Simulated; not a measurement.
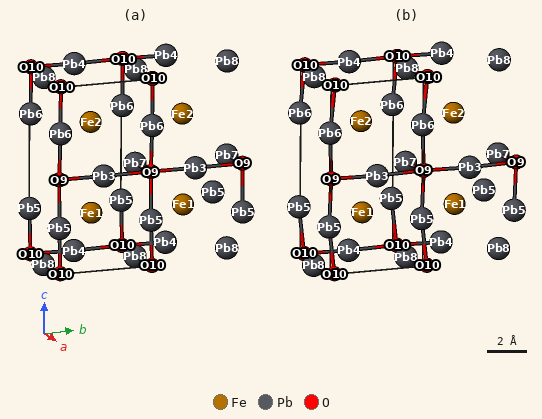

The structure of a crystal of FePb3O (a generated structure, set up in P1) (coarse preliminary run) before (left) and after (right) a relaxation, at one scale.

Style: ball-and-stick. Shown: the cell of the calculation, repeated 1 × 2 × 1 with one cell outlined, slightly off an axis.

These are results of DFT PBE, scalar-relativistic, plane waves, PAW, not measurements. Set-up: plane-wave cutoff 420 eV; k-point mesh 4 × 4 × 2; occupations gaussian; smearing width 0.2 eV; collinear spin; cell and atoms relaxed; force threshold 0.025 eV/Å; at most 60 steps.

Q: What changed between the two?

A: The run was cut off at its time limit before the relaxation converged, so the last structure is only a point on the way. The largest move relative to the cell is that of Pb4, 0.20 Å roughly along +b. By element the largest moves are Pb 0.20 Å, O 0.14 Å, Fe 0.07 Å. Cell: a 4.880 → 4.941 Å (+1.2 %), b 4.928 → 4.973 Å (+0.9 %), c 9.869 → 9.962 Å (+0.9 %). Volume +3.1 %. Among the contacts that change: Pb4–O10 2.318 → 2.417 Å, Pb8–O10 2.383 → 2.469 Å, Pb5–O10 2.394 → 2.480 Å, Pb6–O10 2.488 → 2.569 Å. Bond angles that change, for instance: Pb5–O10–Pb6 178.4° → 168.0°, O10–Pb8–O10 175.4° → 165.7°, Pb8–O10–Pb8 175.4° → 165.7°. The space group stays P1 (No. 1). The energy falls by 0.8 meV per atom in 1 geometry step. Largest force component: 0.68 eV/Å at the start, 0.56 eV/Å at the end. The pressure goes from 1.50 to −0.31 GPa. Cost: 8 min on 1 thread of Arm Neoverse V2, on a shared host, peak memory 0.91 GiB.
